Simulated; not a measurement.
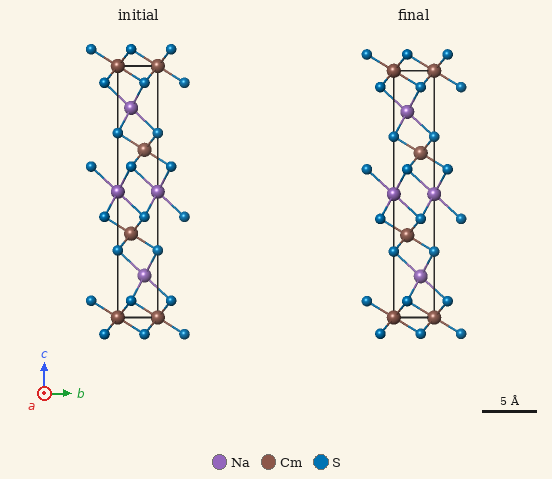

The structure of solid NaCmS2 (built on the NaFeO2 type) (coarse preliminary run) before (left) and after (right) a relaxation, at one scale.

Style: ball-and-stick. Shown: the conventional cell (3 times the calculation's cell), along the a axis. Lengths and directions refer to the drawn axes.

Theory: DFT PBE+U, scalar-relativistic, plane waves, PAW. Set-up: plane-wave cutoff 420 eV; k-point mesh 6 × 6 × 6; occupations gaussian; smearing width 0.05 eV; U Cm 2.0 eV; collinear spin; cell relaxed at fixed volume; force threshold 0.04 eV/Å; at most 40 steps.

Question: Summarise the run.

Answer: The largest moves relative to the cell, 0.010 Å, are those of S atoms. Na and Cm stay in place. The drawn cell changes at constant volume: a = b 4.289 → 4.331 Å (+1.0 %), c 23.358 → 22.916 Å (−1.9 %). Near-neighbour distances that change, for instance: Na–S 3.405 → 3.399 Å. The space group stays R-3m (No. 166). Over 2 accepted moves (3 points after the start) the energy falls by 2.8 meV per atom. The largest force component goes from 0.072 to 0.022 eV/Å. The pressure goes from −5.75 to −5.78 GPa. The SCF was repeated once at an unchanged geometry on a basis and grid sized afresh for the cell, which shifted the energy by less than 0.05 meV per atom at most. The run may lie on a higher electronic state than the lowest, so the end point isn't shown to be the ground-state structure.

The PBE+U fixed-volume relaxation behind this (4 atoms in its input) took 50 s of wall time on 2 threads of Arm Neoverse N1, with a peak memory of 0.61 GiB. Command: `dft run input.yaml --threads 2 --pin off --max-ram 3072MiB --backend cpu --events-out ev --progress --plain --runs-dir out`. The host was shared with other jobs. The program was a development build.
